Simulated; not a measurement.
**C$_{2}$H$_{7}$FSSi: single-point calculation**

The run: single-point calculation of C$_{2}$H$_{7}$FSSi. Method and program: RKS B3LYP5/6-31G.

The geometry comes from this level: PBE0-D4/def2-TZVP.

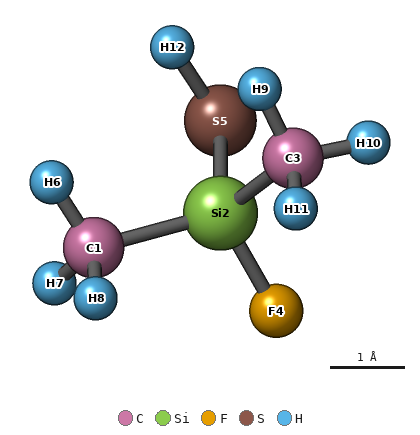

Fig. 1: The structure as given in the input (ball-and-stick view, seen at a tilt; atoms are numbered from 1 in the order of the input). Bond lengths as drawn: C–H 1.09 Å, C–Si 1.85 Å, F–Si 1.60 Å, H–S 1.34 Å and S–Si 2.14 Å.

## Input file
```yaml
crystal:
  periodic: [false, false, false]
  atoms:
    - {symbol: C, position_ang: [-1.601684, -0.061862, 0.258432]}
    - {symbol: Si, position_ang: [0.037492, 0.150462, -0.580927]}
    - {symbol: C, position_ang: [1.374165, -0.869231, 0.200101]}
    - {symbol: F, position_ang: [-0.114533, -0.300468, -2.111899]}
    - {symbol: S, position_ang: [0.594048, 2.214173, -0.732429]}
    - {symbol: H, position_ang: [-1.555846, 0.289341, 1.292652]}
    - {symbol: H, position_ang: [-2.375540, 0.508666, -0.258646]}
    - {symbol: H, position_ang: [-1.894416, -1.115438, 0.271641]}
    - {symbol: H, position_ang: [1.549988, -0.553071, 1.231690]}
    - {symbol: H, position_ang: [2.310713, -0.762816, -0.350617]}
    - {symbol: H, position_ang: [1.094766, -1.926423, 0.213193]}
    - {symbol: H, position_ang: [0.657745, 2.371667, 0.600910]}
basis:
  gaussian: {orbitals: 6-31G}
hamiltonian: {xc: {name: B3LYP5}}
outputs: {forces: true}
output: {forces: true}
```

Hardware: 4 threads of Arm Neoverse V1, 23 GiB of memory available, shared host.

Run as:
```bash
dft run in.yaml --threads 4 --pin off --events-out ev --progress --plain --max-ram 10444MiB
```

## Output
```
Error: YAML parse error: error: line 19 column 1: unknown field `outputs`, expected one of crystal, accuracy, basis, kpoints, hamiltonian, magnetization, projection, total_charge, correlation, batch, efield, external_charges, scf, relax, neb, saddle, md, ramp, phonons, dielectric, real_time, elastic, magnetic_configurations, gw, evaluate, workflow, output, checkpoint, execution
  --> <input>:19:1
   |
17 |   gaussian: {orbitals: 6-31G}
18 | hamiltonian: {xc: {name: B3LYP5}}
19 | outputs: {forces: true}
   | ^ unknown field `outputs`, expected one of crystal, accuracy, basis, kpoints, hamiltonian, magnetization, projection, total_charge, correlation, batch, efield, external_charges, scf, relax, neb, saddle, md, ramp, phonons, dielectric, real_time, elastic, magnetic_configurations, gw, evaluate, workflow, output, checkpoint, execution
20 | output: {forces: true}
   |
```

## What the run reported

- outcome: refused by the program

## Diagnosis

The input was spoiled on purpose: key. The program refused the input: “YAML parse error: error: line 19 column 1: unknown field `outputs`, expected one of crystal, accuracy, basis, kpoints, hamiltonian, magnetization, projection, total_charge, correlation, batch, efield, external_charges, scf, relax, neb, saddle, md, ramp, phonons, dielectric, real_time, elastic, magnetic_configurations, …”

Run time: the run behind this (12 atoms in its input) lasted 0.05 s of wall time on 4 threads of Arm Neoverse V1. The machine was shared, and the program was a development build.
